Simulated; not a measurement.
# IrC: which structure is lowest, part 4 of 4

Which of 2 starting structures gives the lowest energy for IrC? Each is relaxed alike.

DFT PBE, scalar-relativistic, plane waves, PAW. The steps go on from the part before.

### Step 8. Relaxing cell and atoms (candidate B)

Input file input.yaml:

```yaml
crystal:
  lattice:
    - [2.7186154895, 0.0, 0.0]
    - [0.0, 2.7186154895, 0.0]
    - [0.0, 0.0, 2.7186154895]
  atoms:
    - { symbol: Ir, position: [0.0, 0.0, 0.0] }
    - { symbol: C, position: [0.5, 0.5, 0.5] }
basis:
  ecutwfc: 420
kpoints:
  mp_grid: { grid: [20, 20, 20] }
hamiltonian:
  xc: pbe
scf:
  occupations: { method: gaussian, width: 0.1 }
output:
  forces: true
  stress: true
  eigenvalues: true
  write_density: true
  write_potential: true
  elf: true
  volumetric_format: npy
relax:
  adjacent_minimum: "off"
  f_tol: 0.01
  max_steps: 80
  cell: { stress_tol: 0.05 }
```

The run is started by

```console
> dft run input.yaml --threads 1 --pin off --max-ram 2560MiB --backend cpu --events-out ev --progress --plain --runs-dir out
```

What it wrote:

```text
Warning: RAYON_NUM_THREADS=1 ignored (pool sized by the plan → 1); use --threads N
Engine: dft, x86_64-unknown-linux-gnu
Pseudopotentials: kind: paw
Pseudopotential: Ir, paw, valence charge 17, recommended cutoff 420 eV (normal), Ir.paw
Pseudopotential: C, paw, valence charge 4, recommended cutoff 420 eV (normal), C.paw
Functional definition: PBE
  parameter kappa = 0.804
  parameter beta = 0.06672455060314922
  exchange = pbe_x(kappa = kappa, mu = beta*pi^2/3)
  correlation = pbe_c(beta = beta)
Crystal: 2 atoms, lattice volume = 20.093 Å³
Basis set: ecut = 420 eV, 389 PW (Γ), exchange–correlation on 40×40×40 points (8 copies of the dense FFT grid, shifted against one another)
Bands: 15, of which v1, the nominal top of the filled ones, is band 11 counted from 1 (10 counted from 0)
Symmetry: 48 space group operations
Space group: Pm-3m (ITA 221), of the structure as read, at distance tolerance 2.7e-5 Å
k-points: 286 of 8000
Non-local potential: Ir, projectors of the file, l = 0: 3, l = 1: 2, l = 2: 2, l = 3: 1
Non-local potential: C, projectors of the file, l = 0: 2, l = 1: 2, l = 2: 1
PAW form: soft (Blöchl's): semilocal exchange-correlation on the pseudo side does not see the compensation charge
PAW one-centre angular grid: Ir, 590 points (default); XC on 64 Gauss nodes
PAW one-centre angular grid: C, 110 points (default); XC on 64 Gauss nodes
Initial density: superposition of atomic densities (neutral atoms: chi_scale 0, normalization atom), corrected by the library's trained network
Initial wavefunctions: pseudopotential atomic-orbital guess
Functional: x = pbe(κ = 0.804, μ = 0.2195149727645171), c = pbe(β = 0.06672455060314922)
SCF iter   1: F=—  HF=-12182.908488 eV  |F-HF|=—  |Δ(HF+E_count)|=         —  Δρ=1.04e-2  dr2=2.48e-2  ethr=1.77e-3  ⟨swp⟩=4.8  Hψ=19931  notcnv=0
preconditioner: auto → none  [metal: Δε(μ)=0.008 eV  Ē_g=11.282 eV  σ=0.100 eV  W_gap=0.05  n_scr=6 (ndim 8)  ℏωp=29.9 eV  f_vac=0.000  D(μ)=0.92/eV (n_scr^D=6)  sad-step TF]
SCF iter   2: F=—  HF=-12182.907717 eV  |F-HF|=—  |Δ(HF+E_count)|=   7.72e-4  Δρ=7.08e-3  dr2=1.33e-2  ethr=1.18e-4  ⟨swp⟩=1.0  Hψ=6578  notcnv=0
SCF iter   3: F=—  HF=-12182.905642 eV  |F-HF|=—  |Δ(HF+E_count)|=   2.07e-3  Δρ=9.25e-4  dr2=1.54e-4  ethr=6.34e-5  ⟨swp⟩=1.2  Hψ=4295  notcnv=0
SCF iter   4: F=—  HF=-12182.905631 eV  |F-HF|=—  |Δ(HF+E_count)|=   1.05e-5  Δρ=1.94e-4  dr2=2.57e-6  ethr=7.32e-7  ⟨swp⟩=2.4  Hψ=5637  notcnv=0
SCF iter   5: F=—  HF=-12182.905623 eV  |F-HF|=—  |Δ(HF+E_count)|=   8.57e-6  Δρ=1.71e-5  dr2=1.07e-8  ethr=1.22e-8  ⟨swp⟩=2.1  Hψ=6761  notcnv=0
SCF iter   6: F=-12182.905623 eV  HF=-12182.905623 eV  |F-HF|=2.58e-10  |Δ(HF+E_count)|=   1.22e-8  Δρ=2.06e-6  dr2=1.37e-10  ethr=5.11e-11  ⟨swp⟩=5.2  Hψ=21929  notcnv=0
SCF 1 converged in 6 iterations: F = -12182.905623 eV  dr2 = 1.37e-10
relax step   1: F+E_penalty+E_count = -12182.90562282 eV  Δ(F+E_penalty+E_count) = +0.000e0 eV  max|allowed force component| = 1.328e-29 eV/Å  Δτ_max = 0.0000 Å  P = +1.296 GPa  Ω = 20.093 Å³  (6 SCF iters, dr2 threshold 1.00e-7 eV, accepted)
Crystal: 2 atoms, lattice volume = 20.204 Å³
Initial density: handed on by an earlier stage of this run
Initial wavefunctions: those handed on with the density
iter 1 solved again at ethr=1.72e-6 eV; its pass at ethr=3.10e-3 eV (dr2=3.62e-4 eV) is discarded
SCF iter   1: F=—  HF=-12182.905779 eV  |F-HF|=—  |Δ(HF+E_count)|=         —  Δρ=1.14e-3  dr2=3.75e-4  ethr=1.72e-6  ⟨swp⟩=1.9  Hψ=21756  notcnv=0
preconditioner: auto → none  [metal: Δε(μ)=0.009 eV  Ē_g=11.234 eV  σ=0.100 eV  W_gap=0.05  n_scr=6 (ndim 8)  ℏωp=29.8 eV  f_vac=0.000  D(μ)=1.00/eV (n_scr^D=6)]
SCF iter   2: F=—  HF=-12182.905725 eV  |F-HF|=—  |Δ(HF+E_count)|=   5.37e-5  Δρ=5.11e-4  dr2=7.52e-5  ethr=1.72e-6  ⟨swp⟩=1.0  Hψ=4290  notcnv=0
SCF iter   3: F=—  HF=-12182.905702 eV  |F-HF|=—  |Δ(HF+E_count)|=   2.27e-5  Δρ=3.31e-5  dr2=2.08e-7  ethr=3.58e-7  ⟨swp⟩=1.3  Hψ=4403  notcnv=0
iter 4 did not close the SCF: its close was put off for the readings that it lacked (scf_convergence_deferred on its scf_iter line)
SCF iter   4: F=-12182.905702 eV  HF=-12182.905702 eV  |F-HF|=3.46e-9  |Δ(HF+E_count)|=   2.39e-8  Δρ=7.53e-6  dr2=3.32e-9  ethr=9.92e-10  ⟨swp⟩=2.2  Hψ=5831  notcnv=0
iter 5 did not close the SCF: its close was put off for the readings that it lacked (scf_convergence_deferred on its scf_iter line)
SCF iter   5: F=-12182.905702 eV  HF=-12182.905702 eV  |F-HF|=4.73e-11  |Δ(HF+E_count)|=   4.19e-9  Δρ=8.39e-7  dr2=8.96e-11  ethr=1.58e-11  ⟨swp⟩=2.5  Hψ=7015  notcnv=0
SCF iter   6: F=-12182.905702 eV  HF=-12182.905702 eV  |F-HF|=1.82e-12  |Δ(HF+E_count)|=  1.09e-11  Δρ=8.07e-8  dr2=6.53e-13  ethr=1.00e-12  ⟨swp⟩=4.0  Hψ=17100  notcnv=0
SCF 2 converged in 6 iterations: F = -12182.905702 eV  dr2 = 6.53e-13
relax step   2: F+E_penalty+E_count = -12182.90570222 eV  Δ(F+E_penalty+E_count) = -7.940e-5 eV  max|allowed force component| = 1.479e-31 eV/Å  Δτ_max = 0.0000 Å  P = -0.540 GPa  Ω = 20.204 Å³  energy of the carried Pulay correction = -1.796e-4 eV  (6 SCF iters, dr2 threshold 2.00e-7 eV, accepted)
Crystal: 2 atoms, lattice volume = 20.171 Å³
iter 1 solved again at ethr=1.50e-7 eV; its pass at ethr=3.10e-3 eV (dr2=3.16e-5 eV) is discarded
SCF iter   1: F=—  HF=-12182.905820 eV  |F-HF|=—  |Δ(HF+E_count)|=         —  Δρ=3.35e-4  dr2=3.22e-5  ethr=1.50e-7  ⟨swp⟩=1.9  Hψ=21716  notcnv=0
preconditioner: auto → none  [metal: Δε(μ)=0.009 eV  Ē_g=11.249 eV  σ=0.100 eV  W_gap=0.05  n_scr=6 (ndim 8)  ℏωp=29.8 eV  f_vac=0.000  D(μ)=0.98/eV (n_scr^D=6)]
SCF iter   2: F=—  HF=-12182.905812 eV  |F-HF|=—  |Δ(HF+E_count)|=   8.08e-6  Δρ=1.50e-4  dr2=6.43e-6  ethr=1.50e-7  ⟨swp⟩=1.0  Hψ=4290  notcnv=0
iter 3 did not close the SCF: its close was put off for the readings that it lacked (scf_convergence_deferred on its scf_iter line)
SCF iter   3: F=-12182.905811 eV  HF=-12182.905811 eV  |F-HF|=9.68e-9  |Δ(HF+E_count)|=   1.20e-6  Δρ=9.64e-6  dr2=1.75e-8  ethr=3.06e-8  ⟨swp⟩=1.3  Hψ=4403  notcnv=0
iter 4 did not close the SCF: its close was put off for the readings that it lacked (scf_convergence_deferred on its scf_iter line)
SCF iter   4: F=-12182.905811 eV  HF=-12182.905811 eV  |F-HF|=2.91e-10  |Δ(HF+E_count)|=   2.03e-9  Δρ=2.18e-6  dr2=2.82e-10  ethr=8.32e-11  ⟨swp⟩=2.2  Hψ=5839  notcnv=0
iter 5 did not close the SCF: its close was put off for the readings that it lacked (scf_convergence_deferred on its scf_iter line)
SCF iter   5: F=-12182.905811 eV  HF=-12182.905811 eV  |F-HF|=3.64e-12  |Δ(HF+E_count)|=  3.57e-10  Δρ=2.43e-7  dr2=7.44e-12  ethr=1.34e-12  ⟨swp⟩=2.5  Hψ=6959  notcnv=0
SCF iter   6: F=-12182.905811 eV  HF=-12182.905811 eV  |F-HF|=3.64e-12  |Δ(HF+E_count)|=  1.82e-12  Δρ=2.37e-8  dr2=5.83e-14  ethr=1.00e-12  ⟨swp⟩=3.0  Hψ=15659  notcnv=0
SCF 3 converged in 6 iterations: F = -12182.905811 eV  dr2 = 5.83e-14
relax step   3: F+E_penalty+E_count = -12182.90581088 eV  Δ(F+E_penalty+E_count) = -1.087e-4 eV  max|allowed force component| = 3.616e-31 eV/Å  Δτ_max = 0.0000 Å  P = -0.004 GPa  Ω = 20.171 Å³  energy of the carried Pulay correction = -1.267e-4 eV  (6 SCF iters, dr2 threshold 2.00e-7 eV, accepted)
Initial wavefunctions: pseudopotential atomic-orbital guess (no wavefunctions were taken with the density)
iter 1 solved again at ethr=2.70e-9 eV; its pass at ethr=3.10e-3 eV (dr2=5.67e-7 eV) is discarded
SCF iter   1: F=—  HF=-12182.905934 eV  |F-HF|=—  |Δ(HF+E_count)|=         —  Δρ=1.54e-5  dr2=9.72e-9  ethr=2.70e-9  ⟨swp⟩=3.4  Hψ=33432  notcnv=0
preconditioner: auto → none  [metal: Δε(μ)=0.008 eV  Ē_g=11.250 eV  σ=0.100 eV  W_gap=0.05  n_scr=6 (ndim 8)  ℏωp=29.8 eV  f_vac=0.000  D(μ)=0.98/eV (n_scr^D=6)]
SCF iter   2: F=—  HF=-12182.905931 eV  |F-HF|=—  |Δ(HF+E_count)|=   3.25e-6  Δρ=7.43e-6  dr2=1.75e-9  ethr=4.63e-11  ⟨swp⟩=2.2  Hψ=6715  notcnv=0
SCF iter   3: F=—  HF=-12182.905931 eV  |F-HF|=—  |Δ(HF+E_count)|=   2.42e-9  Δρ=7.23e-7  dr2=2.61e-11  ethr=8.35e-12  ⟨swp⟩=2.1  Hψ=6537  notcnv=0
iter 4 did not close the SCF: its close was put off for the readings that it lacked (scf_convergence_deferred on its scf_iter line)
SCF iter   4: F=-12182.905931 eV  HF=-12182.905931 eV  |F-HF|=1.82e-12  |Δ(HF+E_count)|=  2.91e-11  Δρ=1.89e-7  dr2=2.16e-12  ethr=1.00e-12  ⟨swp⟩=1.0  Hψ=4290  notcnv=0
iter 5 did not close the SCF: its close was put off for the readings that it lacked (scf_convergence_deferred on its scf_iter line)
SCF iter   5: F=-12182.905931 eV  HF=-12182.905931 eV  |F-HF|=3.64e-12  |Δ(HF+E_count)|=  7.28e-12  Δρ=2.11e-8  dr2=2.06e-14  ethr=1.00e-12  ⟨swp⟩=1.0  Hψ=4290  notcnv=0
iter 6 did not close the SCF: its close was put off for the readings that it lacked (scf_convergence_deferred on its scf_iter line)
SCF iter   6: F=-12182.905931 eV  HF=-12182.905931 eV  |F-HF|=1.82e-12  |Δ(HF+E_count)|=  5.46e-12  Δρ=5.26e-9  dr2=1.38e-15  ethr=1.00e-12  ⟨swp⟩=1.0  Hψ=4290  notcnv=0
iter 7 did not close the SCF: its close was put off for the readings that it lacked (scf_convergence_deferred on its scf_iter line)
SCF iter   7: F=-12182.905931 eV  HF=-12182.905931 eV  |F-HF|=7.28e-12  |Δ(HF+E_count)|=  3.64e-12  Δρ=7.42e-10  dr2=9.44e-17  ethr=1.00e-12  ⟨swp⟩=1.0  Hψ=4290  notcnv=0
SCF iter   8: F=-12182.905931 eV  HF=-12182.905931 eV  |F-HF|=1.82e-12  |Δ(HF+E_count)|=  3.64e-12  Δρ=4.91e-11  dr2=4.06e-19  ethr=1.00e-12  ⟨swp⟩=1.2  Hψ=9775  notcnv=0
SCF 4 converged in 8 iterations: F = -12182.905931 eV  dr2 = 4.06e-19
relax step   4: F+E_penalty+E_count = -12182.90593112 eV  Δ(F+E_penalty+E_count) = -1.202e-4 eV  max|allowed force component| = 1.972e-31 eV/Å  Δτ_max = 0.0000 Å  P = -0.000 GPa  Ω = 20.171 Å³  stress off target by 2.91e-4 GPa  SCF on the basis re-selected at this cell (its energy is not comparable with the rows above)  (8 SCF iters)
basis re-selected at this cell: Δ(F+E_penalty+E_count) = -1.202e-4 eV, ΔP = +0.004 GPa vs the last step (what re-selecting the basis moved, of the pressure what is left beyond the Pulay correction that the steps carried, after the strain that the cell walked since its last selection, with what the two solves' SCF thresholds leave and, on support functions, any second-order correction that the steps lacked; it is no measure of the basis error at this ecutwfc). This SCF's stress stands 2.91e-4 GPa from its target on what of the cell is left free (relax.cell.stress_tol is 5.00e-2 GPa) and its largest allowed force component is 1.97e-31 eV/Å (relax.f_tol is 1.00e-2 eV/Å): within both
SCF converged after 8 iterations
Free energy (F): -12182.905931 eV
Harris-Foulkes:  -12182.905931 eV  (|F-HF|=1.82e-12)
Internal energy: -12182.901024 eV  (E = F + TS)
E sigma→0 (E₀):  -12182.903478 eV
Entropy (-TS):   -0.004907 eV (-2.453 meV/atom)
Fermi energy:    22.561436 eV
--- Per-component energies (eV) ---
  E_band       = -90.313184
  E_kinetic    = 707.412057
  E_local      = -1250.310904  (includes V_loc(G=0)·N_el)
  E_nonlocal   = 99.705846
  E_hartree    = 474.275137
  E_xc         = -315.153686
  E_vxc        = -358.596983  (∫ρ·V_xc dr)
  E_paw        = -9321.529176  (= ΣΔE_a)
  E_vpaw       = -237.073513  (= ΣTr[D̂ρ^β])
  E_aug_tail   = 0.000039  (compensation charges beyond the density's cutoff)
  E_ewald      = -2577.300337
  E_smearing   = -0.004907  (= −TS)
  E_closure    = 0.000000  (closes the sum)
  Σ components = -12182.905931   (vs F -12182.905931, Δ=0.00e0)
--- Forces (eV/Å), atoms counted from 1 ---
  atom   1  Ir     0.00000000     0.00000000     0.00000000
  atom   2  C      0.00000000    -0.00000000    -0.00000000
  max |Σ_I F_I| component: 5.26e-31 eV/Å
--- Stress (GPa, compression-positive) ---
       -0.000291       0.000000       0.000000
        0.000000      -0.000291      -0.000000
        0.000000      -0.000000      -0.000291
  P = ⅓ Tr σ = -0.0003 GPa (-0.003 kbar)
--- Band table (eV; the first three rows and the last of 286) ---
  k-point 0: bands = ["-70.8769", "-27.5829", "-27.5829", "-27.5829", "6.5167", "15.7032", "15.7032", "21.4337", "21.4337", "21.4337", "21.9551", "21.9551", "21.9551", "27.6275", "38.8358"]
  k-point 1: bands = ["-70.8763", "-27.5936", "-27.5820", "-27.5820", "6.5715", "15.7200", "15.7243", "20.9692", "20.9692", "21.4409", "21.8060", "22.4345", "22.4345", "27.7816", "38.5342"]
  k-point 2: bands = ["-70.8748", "-27.6245", "-27.5793", "-27.5793", "6.7342", "15.7654", "15.7694", "20.3425", "20.3425", "21.4485", "21.4617", "23.1067", "23.1067", "28.1765", "37.7930"]
  k-point 285: bands = ["-70.8128", "-27.9065", "-27.9065", "-27.9065", "13.4763", "13.4763", "13.4763", "14.0574", "23.4470", "23.4470", "27.4124", "27.4124", "27.4124", "28.2479", "28.2479"]
--- Relaxed structure (3 steps of the walk, 3 accepted, 1 SCFs on fresh bases) ---
  F+E_penalty+E_count = -12182.90593112 eV   max|allowed force component| = 1.972e-31 eV/Å   (the final SCF, on the basis selected at the relaxed cell)
  cell:  # Å, volume = 20.1713 Å³
    - [2.722146167951237, -2.4876595115001794e-34, 4.012354050806741e-35]
    - [2.4074124304840445e-35, 2.722146167951237, 2.5679065925163143e-34]
    - [3.209883240645393e-35, 2.5679065925163143e-34, 2.722146167951237]
  atoms:
    - { symbol: Ir, position: [5.313173061320964e-35, -1.4681475365505817e-49, -5.903525623691171e-36] }
    - { symbol: C, position: [0.5, 0.5, 0.5] }
```

Run time: 11 s. Hardware: 1 thread of Intel Xeon 6975P-C (Granite Rapids), shared host; peak memory 0.41 GiB.

Step by step:

| step | E - E(step 1) (eV/cell) | largest force component (eV/Å) | pressure (GPa) | volume (Å³) |
| --- | --- | --- | --- | --- |
| 1 | 0.0000 | 0.0000 | 1.30 | 20.09 |
| 2 | -0.0001 | 0.0000 | -0.54 | 20.20 |
| 3 | -0.0002 | 0.0000 | 0.00 | 20.17 |
| 4 | -0.0003 | 0.0000 | 0.00 | 20.17 |

Step 1 is the start. Step 4 repeats the geometry before it on a plane-wave basis chosen anew for that cell, so its energy need not be comparable with the rows above.

|  | before | after | change |
| --- | --- | --- | --- |
| a (Å) | 2.719 | 2.722 | +0.1 % |
| b (Å) | 2.719 | 2.722 | +0.1 % |
| c (Å) | 2.719 | 2.722 | +0.1 % |
| volume (Å³/atom) | 10.05 | 10.09 | +0.4 % |
| shortest distance (Å) | 2.354 | 2.357 | +0.1 % |
| space group (0.01 Å) | Pm-3m | Pm-3m | same |

Forces and stress were held to the start's 48 operations: a distortion of lower symmetry was not tested.

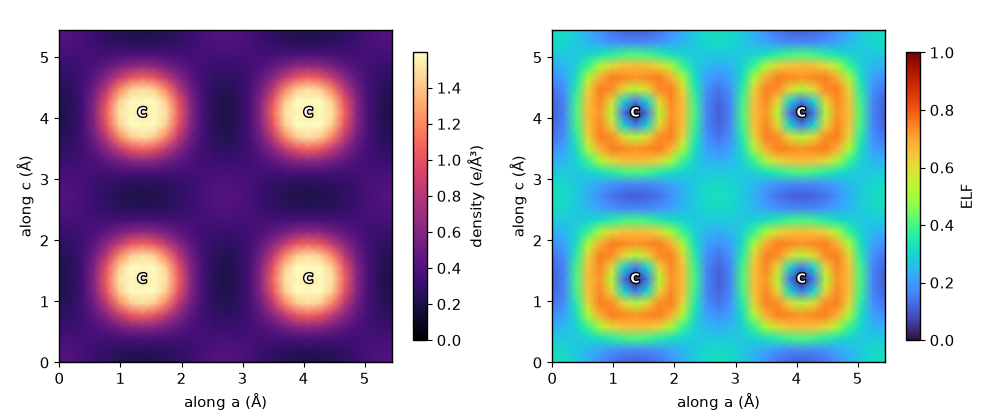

Density (left) and ELF (right) in a lattice plane of the grid's cell (edges 2.72 and 2.72 Å, at 0.500 of the third edge), which holds C. Only atoms in the plane are labelled. Both are smooth fields of the valence electrons: close to the nuclei they are not physical.

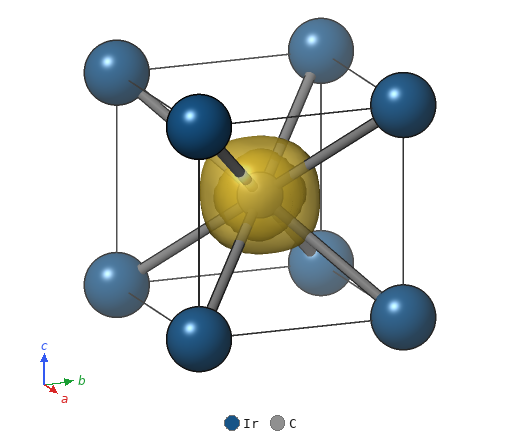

Surface of ELF = 0.72, drawn in one cell.

Outside the cores ELF peaks at 0.78 in the shell around C, 0.7 Å from C.

### Step 9. Ranking

What follows sums up all 4 parts.

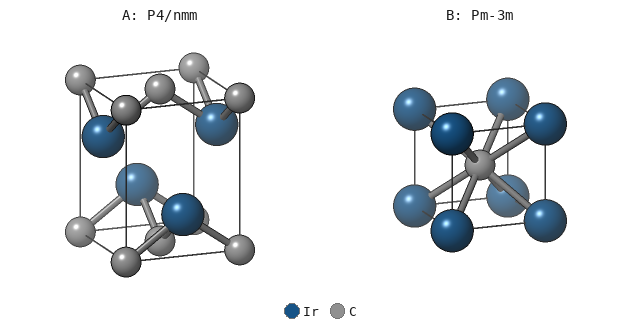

The relaxed structures, one cell each, at one scale.

Formation energies count from the elements, computed with the same settings in runs not shown here.

| candidate | start | space group at the end | atoms | volume (Å³/atom) | energy above the lowest (meV/atom) | gap on the mesh (eV) | formation energy (eV/atom) |
| --- | --- | --- | --- | --- | --- | --- | --- |
| A | litharge type (P4/nmm, No. 129) | P4/nmm | 4 | 11.75 | 0.0 | 0.00 | +0.978 |
| B | caesium chloride type (Pm-3m, No. 221) | Pm-3m | 2 | 10.09 | 699.0 | 0.00 | +1.677 |

A (P4/nmm) is lowest, 699 meV/atom under B. Other structures, not tried here, may lie lower. The lowest formation energy here, +0.98 eV/atom, is positive, so the elements lie lower than the structures tried; another structure of the compound can lie lower. The runs treat Ir without spin-orbit coupling.
